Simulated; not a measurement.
# Phonons of HfO2 (P4_2/nmc) against volume, part 2 of 3

Wanted: Grüneisen parameters and pressure coefficients of the modes of HfO2 (P4_2/nmc).

DFT LDA, scalar-relativistic, plane waves, PAW; PAW set soft_1.

So far. Step 3 (Tight relaxation): The largest force component left is 0.056 meV/Å and the pressure is -0.006 GPa, within the tolerances set. The cell now holds 10.64 Å³/atom.

### Step 4. Modes at rest

The modes at rest are the reference of the series, and the response to a field gives the dielectric tensor and the Born charges.

input.yaml reads:

```yaml
crystal:
  lattice:
    - [3.5374523937, 0.0, 0.0]
    - [0.0, 3.5374523937, 0.0]
    - [0.0, 0.0, 5.1034253286]
  atoms:
    - { symbol: O, position: [0.0, 0.5, 0.7035955187] }
    - { symbol: O, position: [0.5, 0.0, 0.7964044813] }
    - { symbol: O, position: [0.5, 0.0, 0.2964044813] }
    - { symbol: O, position: [0.0, 0.5, 0.2035955187] }
    - { symbol: Hf, position: [0.5, 0.5, 0.5] }
    - { symbol: Hf, position: [0.0, 0.0, 0.0] }
kpoints:
  mp_grid: { grid: [8, 8, 6] }
hamiltonian:
  xc: lda
  pseudopotentials: { kind: paw, paw: { folder: soft_1 }, xc_functional: pbe }
scf:
  occupations: { method: fixed }
output:
  eigenvalues: true
phonons:
  method: dfpt
  dielectric: true
  rigid_motions: translations
  raman: true
```

The run is started by

```bash
$ dft run input.yaml --threads 8 --pin off --max-ram 16384MiB --backend cpu --events-out ev --progress --plain --runs-dir out
```

Numbers of over 12 decimals in the logs are rounded to 6 here.

Log:

```text
[...]
Crystal: 6 atoms, lattice volume = 63.862 Å³
Basis set: ecut = 420 eV, 1253 PW (Γ), exchange–correlation on 48×48×72 points (8 copies of the dense FFT grid, shifted against one another)
Bands: 46, of which v1, the nominal top of the filled ones, is band 38 counted from 1 (37 counted from 0)
Symmetry: 16 space group operations
k-points: 196 of 384 (irreducible under 1 space group operation, time reversal used)
[...]
SCF iter   1: F=—  HF=-33188.897738 eV  |F-HF|=—  |Δ(HF+E_count)|=         —  Δρ=9.27e-2  dr2=4.30e0  ethr=3.10e-3  ⟨swp⟩=4.3  Hψ=25072  notcnv=0  defer=828
[...]
SCF iter  11: F=-33187.371529 eV  HF=-33187.371529 eV  |F-HF|=1.46e-11  |Δ(HF+E_count)|=  1.09e-10  Δρ=1.48e-7  dr2=8.97e-12  ethr=1.00e-12  ⟨swp⟩=15.3  Hψ=64664  notcnv=0
SCF 1 converged in 11 iterations: F = -33187.371529 eV  dr2 = 8.97e-12
[...]
DFPT response loops at Γ: preconditioner auto → Resta (q_TF=auto, 2.809 Å⁻¹)  ε∞=3.7 (no band partly filled); β = 1.00, the filter's whole step (`scf.mixing.beta` (0.50) is not read by the response loops at its default; to damp them type it under 1.00, their step now; it binds the ground state too); Broyden in place of MSR1
── the response to a field inside a basis, on 8×8×6 k-points: an SCF that follows is theirs, and a resumed run solves both again ──
Bands: 39, of which v1, the nominal top of the filled ones, is band 38 counted from 1 (37 counted from 0)
k-points: 30 of 384
[...]
Eigensolver: Dense (30 Hₖ)
SCF iter   1: F=—  HF=-33187.314784 eV  |F-HF|=—  |Δ(HF+E_count)|=         —  Δρ=4.49e-4  dr2=2.61e-5  ethr=1.00e-1
[...]
SCF iter   8: F=-33187.314772 eV  HF=-33187.314772 eV  |F-HF|=7.28e-12  |Δ(HF+E_count)|=  2.91e-11  Δρ=9.11e-8  dr2=5.93e-12  ethr=1.00e-12
SCF 1 converged in 8 iterations: F = -33187.314772 eV  dr2 = 5.93e-12
DFPT response loops at Γ: preconditioner auto → none (the input reference at scf.mixing.eps_inf says where Resta's filter doesn't serve); β = 0.50; Broyden in place of MSR1
[...]
SCF converged after 11 iterations
Free energy (F): -33187.371529 eV
[...]
Internal energy: -33187.371529 eV  (E = F + TS)
E sigma→0 (E₀):  -33187.371529 eV
Fermi energy:    14.133905 eV
[...]
--- Band table (eV; the first three rows and the last of 196) ---
  k-point 0: bands = [... 34 lower, 13.5834, 13.9896, 14.0000, 14.0000, 18.6189, 18.6695, 19.8081, 20.2484, ... 4 higher]
  k-point 1: bands = [... 34 lower, 13.0505, 13.5780, 14.0196, 14.0196, 18.7568, 18.7773, 19.8260, 20.1175, ... 4 higher]
  k-point 2: bands = [... 34 lower, 13.3797, 13.3797, 14.0571, 14.0571, 19.0059, 19.1847, 19.7840, 19.8403, ... 4 higher]
  k-point 195: bands = [... 34 lower, 12.7039, 12.7039, 14.1339, 14.1339, 20.0031, 20.0031, 20.1863, 20.1863, ... 4 higher]
--- Phonons (Γ-DFPT): 5 representative perturbations + reference, on 196 of 384 k-points (Σ response iterations 22) ---
  k mesh reduced under 1 symmetry operation, with k and −k counted as one. Each operation leaves every solved perturbation unchanged. A smaller set is not considered because the run solves the response to a homogeneous field
  ASR residual: 8.557e-5 → 0.000e0 eV/Å²; symmetrization residual: 1.069e-5 eV/Å²
  ASR residual per site (eV/Å²): 8.56e-5 8.56e-5 8.56e-5 8.56e-5 4.63e-5 4.63e-5
  Γ frequencies (cm⁻¹): 0.00 0.00 0.00 102.41 102.41 104.62 104.62 232.52 293.10 322.98 459.82 459.82 465.21 465.21 605.81 669.90 676.15 676.15
  ε∞ (high-frequency dielectric tensor):
        5.372500     0.000000     0.000000
        0.000000     5.372500     0.000000
        0.000000     0.000000     4.897892
  ε⁰ (static dielectric tensor: ions relaxed, cell fixed):
       76.148103    -0.000000    -0.000000
       -0.000000    76.148103     0.000000
       -0.000000     0.000000    18.071531
  ε⁰ − ε∞ (ionic part):
       70.775603    -0.000000    -0.000000
       -0.000000    70.775603     0.000000
       -0.000000     0.000000    13.173640
  softest optical mode at Γ: 102.41 cm⁻¹; the repairs (sum rule, projections) moved no ω² at Γ by more than (2.17 cm⁻¹)²
  Born effective charges Z* (e; rows j = field, columns β = displacement):
    site 0:
        -3.41050    0.00000    0.00000
         0.00000   -2.15662    0.00000
        -0.00000    0.00000   -2.45947
    site 1:
        -3.41050    0.00000    0.00000
         0.00000   -2.15662    0.00000
        -0.00000   -0.00000   -2.45947
    site 2:
        -2.15662    0.00000    0.00000
         0.00000   -3.41050    0.00000
         0.00000    0.00000   -2.45947
    site 3:
        -2.15662    0.00000    0.00000
         0.00000   -3.41050    0.00000
         0.00000    0.00000   -2.45947
    site 4:
         5.56712    0.00000    0.00000
         0.00000    5.56712    0.00000
         0.00000   -0.00000    4.91894
    site 5:
         5.56712    0.00000    0.00000
         0.00000    5.56712    0.00000
        -0.00000   -0.00000    4.91894
  Z* charge neutrality: 5.055e-6 e pre-enforcement
  k-mesh period / interband length: 30.6 Å / 1.45 Å = 21.15 at k = (0.0000, 0.0000, 0.0000), direct gap 4.619 eV — 14 or more, which is no proof of convergence
  Raman tensors (in the event stream and the table raman_tensors.tsv): an entry may err by 1.7e-1 Å², one of the second-order susceptibility by 5.3e-19 pm/V (basis, points and sum rule); their sum over the sites missed zero by 9.159e-16 Å² ahead of its enforcement
  optical modes at Γ without the LO–TO term, one row a degenerate level:
      ω (cm⁻¹)  modes    IR ((D/Å)²/amu)  static Raman (Å⁴/amu)  depolarisation
        102.41      2            41.1191                 0.0000               —
        104.62      2             0.0000                 0.7774           0.750
        232.52      1             0.0000                 5.5480           0.750
        293.10      1             0.0000                66.7606           0.284
        322.98      1            41.1460                 0.0000               —
        459.82      2             0.0000                19.2028           0.750
        465.21      2            68.8238                 0.0000               —
        605.81      1             0.0000                16.7328           0.750
        669.90      1             0.0000                 0.0000               —
        676.15      2             0.0000                56.0356           0.750
  optical modes at Γ + LO–TO along q̂ = [1.0000, 0.0000, 0.0000]:
      ω (cm⁻¹)  modes    IR ((D/Å)²/amu)  static Raman (Å⁴/amu)  depolarisation
        102.41      1            20.5596                 0.0000               —
        104.62      2             0.0000                 0.7774           0.750
        232.52      1             0.0000                 5.5480           0.750
        252.43      1             2.9639                 0.0000               —
        293.10      1             0.0000                66.7606           0.284
        322.98      1            41.1460                 0.0000               —
        459.82      2             0.0000                19.2028           0.750
        465.21      1            34.4119                 0.0000               —
        605.81      1             0.0000                16.7328           0.750
        669.90      1             0.0000                 0.0000               —
        676.15      2             0.0000                56.0356           0.750
        710.57      1            52.0076                 0.0000               —
  optical modes at Γ + LO–TO along q̂ = [0.0000, 1.0000, 0.0000]:
      ω (cm⁻¹)  modes    IR ((D/Å)²/amu)  static Raman (Å⁴/amu)  depolarisation
        102.41      1            20.5596                 0.0000               —
        104.62      2             0.0000                 0.7774           0.750
        232.52      1             0.0000                 5.5480           0.750
        252.43      1             2.9639                 0.0000               —
        293.10      1             0.0000                66.7606           0.284
        322.98      1            41.1460                 0.0000               —
        459.82      2             0.0000                19.2028           0.750
        465.21      1            34.4119                 0.0000               —
        605.81      1             0.0000                16.7328           0.750
        669.90      1             0.0000                 0.0000               —
        676.15      2             0.0000                56.0356           0.750
        710.57      1            52.0076                 0.0000               —
  optical modes at Γ + LO–TO along q̂ = [0.0000, 0.0000, 1.0000]:
      ω (cm⁻¹)  modes    IR ((D/Å)²/amu)  static Raman (Å⁴/amu)  depolarisation
        102.41      2            41.1191                 0.0000               —
        104.62      2             0.0000                 0.7774           0.750
        232.52      1             0.0000                 5.5480           0.750
        293.10      1             0.0000                66.7606           0.284
        459.82      2             0.0000                19.2028           0.750
        465.21      2            68.8238                 0.0000               —
        605.81      1             0.0000                16.7328           0.750
        620.39      1            41.1460                 0.0000               —
        669.90      1             0.0000                 0.0000               —
        676.15      2             0.0000                56.0356           0.750
```

The job ended after 4.5 min (8 threads of Arm Neoverse V2, shared host; peak memory 3.2 GiB).

Numbers from this step:

| Item | Value |
| --- | --- |
| sum-rule residual before enforcement | 8.56e-5 eV/Å² |
| miss of the charge sum rule | 5.05e-6 e |
| point group | 4/mmm |
| highest optical mode at the zone centre (no LO-TO term) | 676.1 cm⁻¹ |
| lowest optical zone-centre mode | 102.4 cm⁻¹ |
| mean high-frequency dielectric constant | 5.214 |
| largest Born charge (third of the trace) | 5.351 e |
| mean static dielectric constant | 56.79 |
| top of the zone-centre spectrum with the field | 710.6 cm⁻¹ |

Without the LO-TO term. Patterns of degenerate modes are one choice out of their space. Modes at Γ, with each element's share of the kinetic energy:

```tsv
mode	frequency (cm⁻¹)	symmetry	O %	Hf %
1	0.0	acoustic	15	85
2	0.0	acoustic	15	85
3	0.0	acoustic	15	85
4	102.4	Eu	91	9
5	102.4	Eu	91	9
6	104.6	Eg	2	98
7	104.6	Eg	2	98
8	232.5	B1g	3	97
9	293.1	A1g	100	0
10	323.0	A2u	85	15
11	459.8	Eg	100	0
12	459.8	Eg	100	0
13	465.2	Eu	94	6
14	465.2	Eu	94	6
15	605.8	B1g	97	3
16	669.9	B2u	100	0
17	676.1	Eg	99	1
18	676.1	Eg	99	1
```

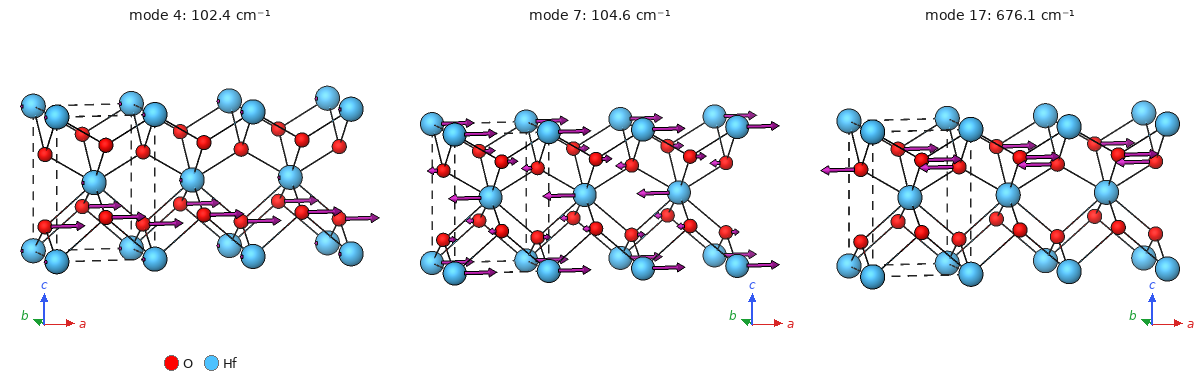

Displacement patterns of modes 4, 7 and 17 at Γ; arrows are exaggerated. 3×1×1 cells are drawn. Some periodic images of atoms are drawn too.

Optical modes at the zone centre, without and with the macroscopic field of the longitudinal modes; each column is sorted by frequency, so a row need not hold one and the same mode. Modes with and without the field, by row:

```tsv
rank among optical modes	no field (cm⁻¹)	q along (1, 0, 0) (cm⁻¹)	q along (0, 0, 1) (cm⁻¹)
1	102.4	102.4	102.4
2	102.4	104.6	102.4
3	104.6	104.6	104.6
4	104.6	232.5	104.6
5	232.5	252.4	232.5
6	293.1	293.1	293.1
7	323	323	459.8
8	459.8	459.8	459.8
9	459.8	459.8	465.2
10	465.2	465.2	465.2
11	465.2	605.8	605.8
12	605.8	669.9	620.4
13	669.9	676.1	669.9
14	676.1	676.1	676.1
15	676.1	710.6	676.1
```

Born charge (rows field, columns displacement) (e), principal values of the symmetric part by kind of site:

```tsv
atom	atoms with these values	low	middle	high	mean
O1	4	-3.41	-2.46	-2.16	-2.68
Hf5	2	4.92	5.57	5.57	5.35
```

In full for O1:

```
-3.41  0.00  0.00
 0.00 -2.16  0.00
 0.00  0.00 -2.46
```

High-frequency dielectric tensor:

```
5.37 0.00 0.00
0.00 5.37 0.00
0.00 0.00 4.90
```

Static dielectric tensor (ions relaxed, fixed cell):

```
76.15  0.00  0.00
 0.00 76.15  0.00
 0.00  0.00 18.07
```

Transverse modes. Lines of the infrared spectrum (strongest = 100):

```tsv
position (cm⁻¹)	label	relative intensity
102	Eu	60
105	Eg	0.0
232	B1g	0.0
293	A1g	0.0
323	A2u	60
460	Eg	0.0
465	Eu	100
606	B1g	0.0
670	B2u	0.0
676	Eg	0.0
```

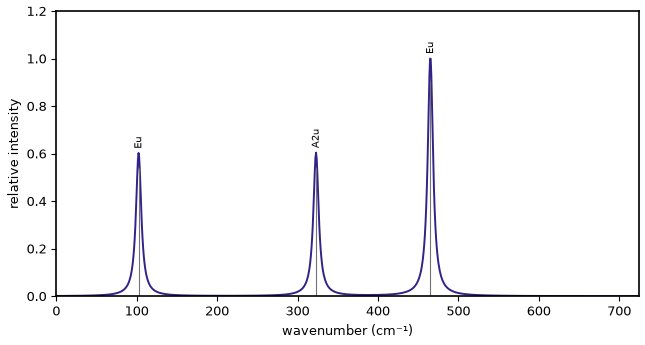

The infrared spectrum, broadened with Lorentzians of width 8 cm⁻¹; bars mark the lines.

Activity x (w_L - w)^4 (n + 1)/w, 532 nm, 300 K; modes without the macroscopic field alone. Raman lines, with heights relative to the strongest:

```tsv
position (cm⁻¹)	label	relative intensity
102	Eu	0.0
105	Eg	6.5
232	B1g	12
293	A1g	100
323	A2u	0.0
460	Eg	15
465	Eu	0.0
606	B1g	9.0
670	B2u	0.0
676	Eg	26
```

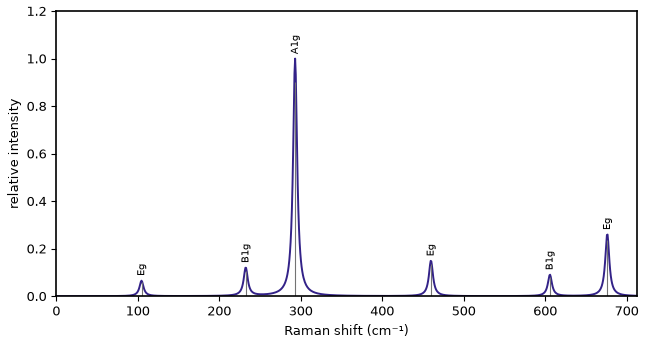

The Raman spectrum, broadened with Lorentzians of width 6 cm⁻¹; bars mark the lines.

Before it was imposed, the acoustic sum rule was missed by 8.6e-5 eV/Å² and the charge sum rule by 5.1e-6 e. Small misses are needed for a sound result but don't prove that mesh and cutoff are converged. The lowest optical mode is real, 102 cm⁻¹.

### Step 5. A member of the series: 1.06 times the volume at rest

The cell is set to 1.06 times the volume at rest, and shape and atoms relax at that volume.

input.yaml, the sections that differ from step 4:

```yaml
crystal:
  lattice:
    - [3.5955744738, 0.0, 0.0]
    - [0.0, 3.5955744738, 0.0]
    - [0.0, 0.0, 5.2361521873]
  atoms:
    - { symbol: O, position: [0.0, 0.5, 0.6950411837] }
    - { symbol: O, position: [0.5, 0.0, 0.8049588163] }
    - { symbol: O, position: [0.5, 0.0, 0.3049588163] }
    - { symbol: O, position: [0.0, 0.5, 0.1950411837] }
    - { symbol: Hf, position: [0.5, 0.5, 0.5] }
    - { symbol: Hf, position: [0.0, 0.0, 0.0] }
output:
  forces: true
  stress: true
  eigenvalues: true
relax:
  adjacent_minimum: "off"
  f_tol: 0.001
  max_steps: 60
  cell: { stress_tol: 0.01, fix: [volume] }
# kpoints, hamiltonian, scf: as in step 4
# phonons: removed
```

Log:

```text
[...]
Crystal: 6 atoms, lattice volume = 67.694 Å³
Basis set: ecut = 420 eV, 1297 PW (Γ)
Bands: 46, of which v1, the nominal top of the filled ones, is band 38 counted from 1 (37 counted from 0)
Symmetry: 16 space group operations
[...]
k-points: 60 of 384
[...]
cell:  # Å, volume = 67.6938 Å³
    - [3.588987, 0, 0.0]
    - [0, 3.588987, 0.0]
    - [0.0, 0.0, 5.255392]
  atoms:
    - { symbol: O, position: [0, 0.500000, 0.690806] }
    - { symbol: O, position: [0.500000, 0, 0.809194] }
    - { symbol: O, position: [0.500000, 0, 0.309194] }
    - { symbol: O, position: [0, 0.500000, 0.190806] }
    - { symbol: Hf, position: [0.500000, 0.500000, 0.500000] }
    - { symbol: Hf, position: [0, 0, 0] }
[key lines of the parts left out:]
SCF converged after 5 iterations
Free energy (F): -33187.234990 eV
Fermi energy:    12.930112 eV
P = ⅓ Tr σ = -10.6560 GPa (-106.560 kbar)
```

Wall time 13 s (8 threads); peak memory 0.54 GiB.

Step by step:

```tsv
step	energy less that of the first step (eV)	largest force component (eV/Å)	pressure (GPa)	volume (Å³)
1	0.0000	0.1038	-11.97	67.69
2	-0.0028	0.0795	-11.54	67.69
3	-0.0048	0.0347	-10.41	67.69
4	-0.0052	0.0012	-10.65	67.69
5	-0.0052	0.0005	-10.65	67.69
6*	-0.0052	0.0005	-10.66	67.69
7	-0.0052	0.0001	-10.66	67.69
8*	-0.0052	0.0001	-10.66	67.69
```

Relaxation steps marked * repeat the geometry before them on a plane-wave basis chosen anew for their cell, so energy and pressure can jump there.

The run keeps the 16 symmetry operations that it works with, so distortions that break them were not tested.

```tsv
conventional cell, symmetrised	before	after	change
a (Å)	3.596	3.589	-0.2 %
b (Å)	3.596	3.589	-0.2 %
c (Å)	5.236	5.255	+0.4 %
volume (Å³/atom)	11.28	11.28	-0.0 %
```

The atoms that moved most (Å, as changes of fractional coordinates times the final cell):

```tsv
atom	dx	dy	dz	length
O2	0.000	0.000	0.022	0.022
O1	0.000	0.000	-0.022	0.022
O4	0.000	0.000	-0.022	0.022
O3	0.000	0.000	0.022	0.022
```

Final coordinates:

```xyz
6
Lattice="3.5890 0.0000 0.0000 0.0000 3.5890 0.0000 0.0000 0.0000 5.2554" Properties=species:S:1:pos:R:3 pbc="T T T"
O     0.0000    1.7945    3.6305
O     1.7945    0.0000    4.2526
O     1.7945    0.0000    1.6249
O     0.0000    1.7945    1.0028
Hf    1.7945    1.7945    2.6277
Hf    0.0000    0.0000    0.0000
```

This step gave:

```yaml
pressure: -10.66 GPa
gap_on_the_k_mesh: 4.546 eV
volume_per_atom: 11.28 Å³
```

The largest force component left is 0.061 meV/Å, at a pressure of -10.66 GPa.

[end of part 2 of 3]

[Logs are printed without paths, hosts, clocks, repeated set-up lines and the standing remarks that a program may print on its own settings, such as how far it seeks lower states.]

[Hosts, paths, dates, database ids (printed as entryN), source tags and the programs' standing remarks are cut or masked in the printed files.]
